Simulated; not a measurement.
A series of calculations on BH2Cl and related structures

Part 1: Relaxation

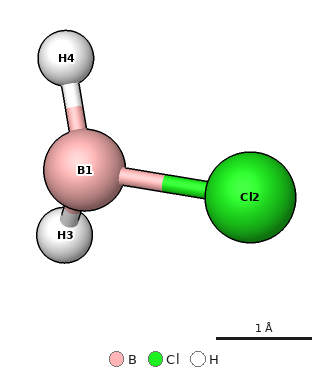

This is the input geometry for a relaxation of BH₂Cl. Style: ball-and-stick. Shown at a tilt.

The calculation used an electronic-structure code, RKS PBE0-D4/def2-TZVP.

The input:
```yaml
crystal:
  periodic: [false, false, false]
  atoms:
    - {symbol: B, position_ang: [-0.968217, -0.715735, -0.502345]}
    - {symbol: Cl, position_ang: [-1.648070, 1.038390, -0.480140]}
    - {symbol: H, position_ang: [-0.333706, -0.910115, -1.507217]}
    - {symbol: H, position_ang: [-1.850463, -1.504839, -0.288184]}
basis:
  gaussian: {orbitals: def2-TZVP}
hamiltonian: {xc: pbe0, dispersion: d4}
relax: {f_tol: 0.005, max_steps: 200}
```

Question: Where does the relaxation end?

Answer: After 5 geometry steps the energy has fallen by 0.898 eV. The largest force component goes from 3 to 0.00051 eV/Å. The largest move after the best rigid fit is that of B1, 0.30 Å. Largest moves by element: B 0.30 Å, H 0.11 Å, Cl 0.09 Å. Among the contacts that change: B1–Cl2 1.881 → 1.733 Å, B1–H3 1.204 → 1.190 Å. Bond angles that change, for instance: H3–B1–H4 115.4° → 123.8°, Cl2–B1–H4 110.2° → 118.1°, Cl2–B1–H3 110.5° → 118.1°. The run took of the order of 10 core-seconds on a shared host.

Step by step:

| step | E − E(0), eV | largest force component, eV/Å |
| --- | --- | --- |
| 0 | 0.0000 | 2.9640 |
| 1 | -0.7169 | 1.6940 |
| 2 | -0.8752 | 1.0710 |
| 3 | -0.8975 | 0.1841 |
| 4 | -0.8980 | 0.0703 |
| 5 | -0.8981 | 0.0005 |

Final geometry:

```xyz
4

B    -1.1626   -0.6690   -0.7195
Cl   -1.5885    0.9867   -0.4353
H    -0.2428   -0.8960   -1.4400
H    -1.8066   -1.5140   -0.1831
```

After the run, drawn alike:

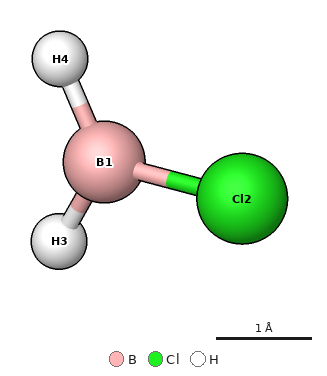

Part 2: Relaxation

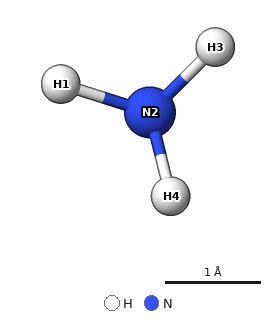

NH3, before the relaxation. The picture is a ball-and-stick view, seen face on.

These are results of an electronic-structure code, RKS PBE0-D4/def2-TZVP, not measurements.

The input:
```yaml
crystal:
  periodic: [false, false, false]
  atoms:
    - {symbol: H, position_ang: [0.789495, -0.045713, 0.593790]}
    - {symbol: N, position_ang: [0.065308, -0.770020, 0.725791]}
    - {symbol: H, position_ang: [0.506167, -1.683103, 0.780574]}
    - {symbol: H, position_ang: [-0.405239, -0.589003, 1.607847]}
basis:
  gaussian: {orbitals: def2-TZVP}
hamiltonian: {xc: pbe0, dispersion: d4}
relax: {f_tol: 0.005, max_steps: 200}
```

Q: What does the optimiser find from here?

A: The largest move after the best rigid fit is that of H1, 0.027 Å. By element the largest moves are H 0.027 Å, N 0.017 Å. Among the contacts that change: H1–N2 1.033 → 1.013 Å. Among the angles between lasting bonds that change: H1–N2–H3 109.5° → 107.1°. Over 4 geometry steps the energy falls by 1.51 kJ/mol. Largest force component: 0.74 eV/Å at the start, 0.0008 eV/Å at the end.

The structure at the end:

```xyz
4

H     0.7823   -0.0690    0.6051
N     0.0546   -0.7648    0.7139
H     0.5126   -1.6651    0.7844
H    -0.3938   -0.5889    1.6046
```

Part 3: Reaction

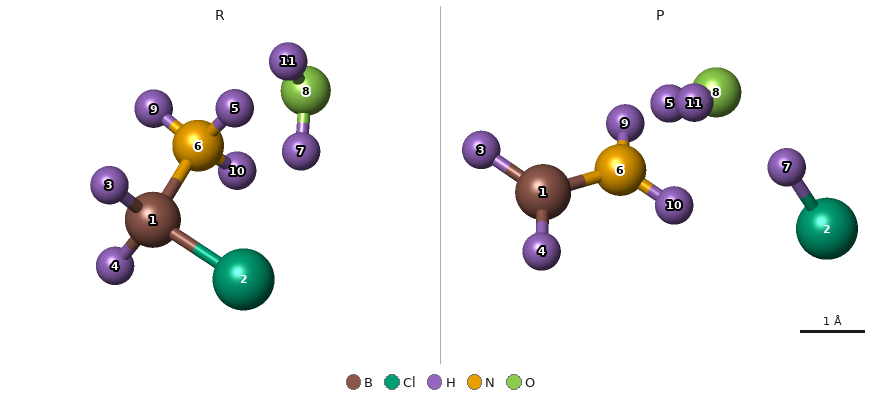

Reactant (R) and product (P) of one elementary step of BNH$_{7}$OCl. The picture is a ball-and-stick view, seen from a free direction.

Stationary points at PBE0-D4/def2-TZVP, single-point energies with CCSD(T)/CBS, PBE0-D4, CCSD(T), CAM-B3LYP-D4, SPW92 (LDA), PBE-QIDH (def2-TZVPP where no basis is named). The energies are electronic, without zero-point or thermal terms, and both ends are the minima reached downhill from the saddle, with any fragments still in contact. CCSD(T)/CBS stands for a frozen-core estimate: MP2 correlation extrapolated from def2-TZVPP and def2-QZVPP, CCSD(T) minus MP2 from the smaller set.

R:
```xyz
11

B    -0.9737   -0.7234   -0.4802
Cl   -1.6565    1.0297   -0.4699
H    -0.3527   -0.9289   -1.4913
H    -1.8514   -1.5114   -0.2444
H     0.7977   -0.0372    0.5834
N     0.0767   -0.7610    0.7341
H     0.4832    1.8099   -0.2942
O     1.3887    1.6197    0.0085
H     0.5200   -1.6726    0.7939
H    -0.3820   -0.5701    1.6203
H     1.9501    1.7454   -0.7600
```

P:
```xyz
11

B    -0.6635   -1.6246   -0.5678
Cl   -0.8149    2.4596    1.3431
H    -0.1207   -2.6547   -0.8419
H    -1.4537   -1.1055   -1.3007
H     1.0362    0.4344   -0.3165
N    -0.3332   -0.9840    0.6211
H     0.1931    2.1348    0.5528
O     1.3614    1.3433   -0.4083
H     0.2751   -1.3970    1.3102
H    -0.8042   -0.1533    0.9546
H     1.3245    1.5470   -1.3467
```

Predict the saddle point between them and the barrier.

Answer. Counted by bonded pieces, R holds BH₅NCl + H₂O and P holds BH₄N + HCl + H₂O. From R over the saddle to P, bonds form: Cl2–H7 (2.28 → 1.47 → 1.32 Å), H5–O8 (1.85 → 1.03 → 0.97 Å). Bonds break: B1–Cl2 (1.88 → 2.40 → 4.51 Å), H5–N6 (1.03 → 1.62 → 2.18 Å), H7–O8 (0.97 → 1.29 → 1.71 Å). The saddle has one imaginary mode, 430i cm⁻¹. With CCSD(T)/CBS the barrier is 1.37 eV from R and 0.55 eV from P, and P lies 0.82 eV above R. By Pauling bond orders of the changing bonds the saddle lies closer to P, the higher end, as Hammond's postulate suggests.

| level | barrier from R (eV) | barrier from P (eV) | P less R (eV) |
| --- | --- | --- | --- |
| CCSD(T)/CBS | 1.37 | 0.55 | 0.82 |
| PBE0-D4 | 1.23 | 0.36 | 0.87 |
| CCSD(T) | 1.37 | 0.56 | 0.80 |
| CAM-B3LYP-D4 | 1.24 | 0.52 | 0.72 |
| SPW92 (LDA) | 0.93 | −0.08 | 1.01 |
| PBE-QIDH | 1.35 | 0.43 | 0.92 |

Against CCSD(T)/CBS, CCSD(T) comes closest on the barrier from R (0.00 eV) and SPW92 (LDA) misses most (−0.44 eV).

Saddle geometry:

```xyz
11

B    -0.9826   -0.9238   -0.3144
Cl   -1.1018    1.2668   -1.2835
H    -0.8287   -1.4679   -1.3661
H    -2.0630   -0.8336    0.1840
H     0.8775    0.5612    0.5286
N     0.1805   -0.8951    0.5922
H     0.0732    1.6242   -0.4678
O     1.0680    1.5601    0.3461
H     0.9228   -1.5371    0.3511
H    -0.0390   -0.9810    1.5752
H     1.8931    1.6263   -0.1454
```

The saddle point in the same view, with dashed sticks for the bonds that form or break:

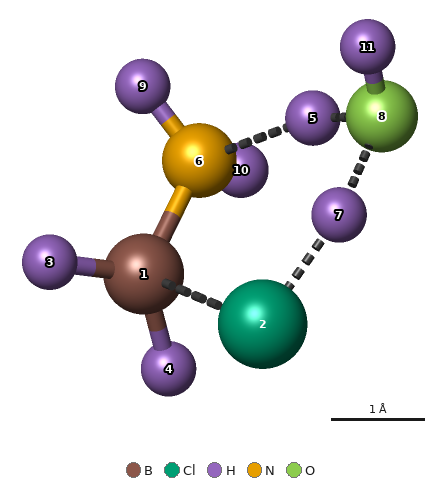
